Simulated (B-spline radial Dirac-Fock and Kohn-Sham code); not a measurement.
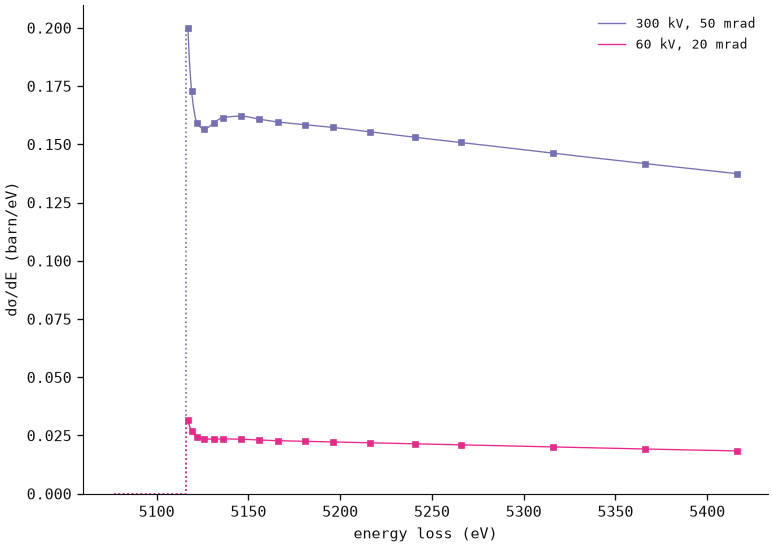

Figure. Energy-differential cross section of an inner-shell edge in electron energy loss, for the beam voltage and collection angle in the key. Species: neutral Cf, M3 (3p3/2) edge at 5116.0 eV. Level of theory: the first Born approximation on oscillator strengths in a Dirac–Hartree–Slater potential with a Latter tail, continuum alone (no white lines or fine structure); calculated with a B-spline radial atomic code.

The spectrum shows an edge that is largest at threshold, dips and rises to a second, lower hump: 0.20 b/eV just above threshold, 0.20 b/eV at most and 0.14 b/eV 300 eV higher, for 300 kV, 50 mrad. Integrated over the first 100 eV that is 16.0 b. For 60 kV, 20 mrad the peak is 0.032 b/eV.
